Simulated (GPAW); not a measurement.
# BH₃Cl (charge −1): calculation of the molecule and its ions

The run: calculation of the molecule and its ions of BH₃Cl, charge −1, SMILES [H][B-]([H])([H])Cl. Method and program: OLYP/plane waves, RKS, dispersion D3(BJ), scalar-relativistic datasets (GPAW 26.7.0).

The run did not end well. The geometry comes from this level: GFN2-xTB.

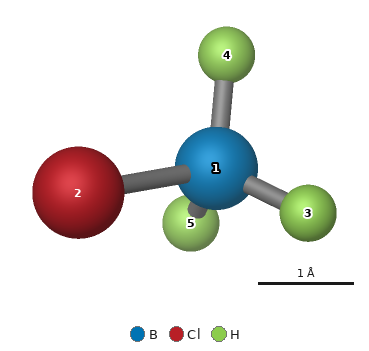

Fig. 1: The input geometry (ball-and-stick view, seen at a tilt; atoms are numbered from 1 in the order of the input). Bond lengths as drawn: B–Cl 1.87 Å and B–H 1.21 Å.

Input (gs_ipea.py)
```python
import numpy as np
from ase import Atoms
from ase.calculators.mixing import SumCalculator
from ase.units import Bohr
from dftd3.ase import DFTD3
from gpaw import GPAW, PW, setup_paths
from gpaw.atom.configurations import parameters
from gpaw.atom.generator import Generator

positions_bohr = np.array(
              [[ -0.002419,   0.003080,  -0.315603],
               [  0.025700,  -0.039949,   3.226386],
               [  2.177531,   0.021505,  -0.986891],
               [ -1.108589,   1.900498,  -0.939194],
               [ -1.092224,  -1.885153,  -0.984698]])
system = Atoms(['B', 'Cl', 'H', 'H', 'H'], positions=positions_bohr * Bohr)
system.set_cell([14.0, 14.0, 14.0])
system.center()

for symbol in ['B', 'Cl', 'H']:
    Generator(symbol, xcname='GGA_X_OPTX+GGA_C_LYP', scalarrel=True, nofiles=True, txt=None).run(**parameters[symbol])
setup_paths.insert(0, '.')

energies = {}
for name, charge, unpaired in [('start', -1, 0), ('oxidised', 0, 1)]:
    system.set_initial_magnetic_moments([unpaired / len(system)] * len(system))
    dft = GPAW(mode={'name': 'pw', 'ecut': 400},
               occupations={'name': 'fermi-dirac', 'width': 0.0, 'fixmagmom': unpaired > 0},
               maxiter=100,
               xc='GGA_X_OPTX+GGA_C_LYP',
               symmetry='off',
               charge=charge,
               txt=f'{name}.txt')
    system.calc = SumCalculator([DFTD3(method='OLYP', damping='d3bj'), dft])
    energies[name] = system.get_potential_energy()
    print(f'{name:10} {energies[name]:12.5f} eV')

ip = energies['oxidised'] - energies['start']
print(f'Vertical IP = {ip:.3f} eV')
```

Run as:
```bash
python gs_ipea.py
```

The program's output
```
start         -20.82148 eV
gpaw.KohnShamConvergenceError
```

What the run reported

```csv
quantity,value
outcome,not converged
hardware,"1 thread of Arm Neoverse V2, 24 GiB of memory available, shared host"
wall time,4.2 min
peak memory,1.1 GiB
```

What went wrong

The run did not converge. Its last values are not results. Further notes kept with the run: datasets made with stock radii, not tested.
